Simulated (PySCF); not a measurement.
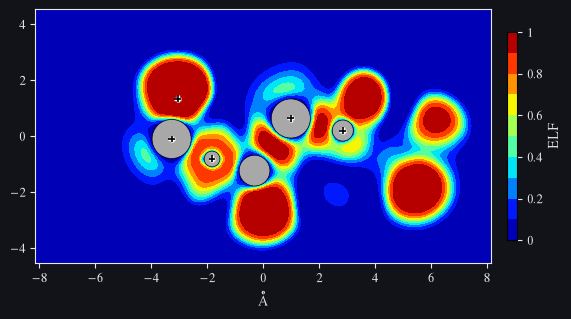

The ELF on a plane through atoms (crosses mark nuclei in the plane; grey discs cover the cores).

Theory: PBE0/pcSseg-1, SCF density, gas phase, non-relativistic (PySCF).

Candidates:
A. C2H13FOSi4 (SMILES F[C@H]([SiH3])C[SiH2][SiH2]O[SiH3])
B. C6H9FO2 (SMILES O=CC1(F)CCOCC1)
C. C2H11FSSi4

Question: Which candidate gave the map?

Answer: Candidate A: C2H13FOSi4 on the plane of atoms O7, Si8 and H21, which holds C, Si, O and H. Si–O (1.61 Å): the ELF peaks at about 0.85 between the atoms: a short, strongly polar bond. C–Si (1.92 Å): the ELF peaks at about 0.95 between the atoms: a shared electron pair.

Time and hardware: 3 timed runs behind this (PBE0/pcSseg-1 NMR shielding; inputs of 18 to 21 atoms) took 62 to 63 s of wall time each, on one thread of Arm Neoverse N1 or Arm Neoverse V2. The hosts were shared, so the times are rough.
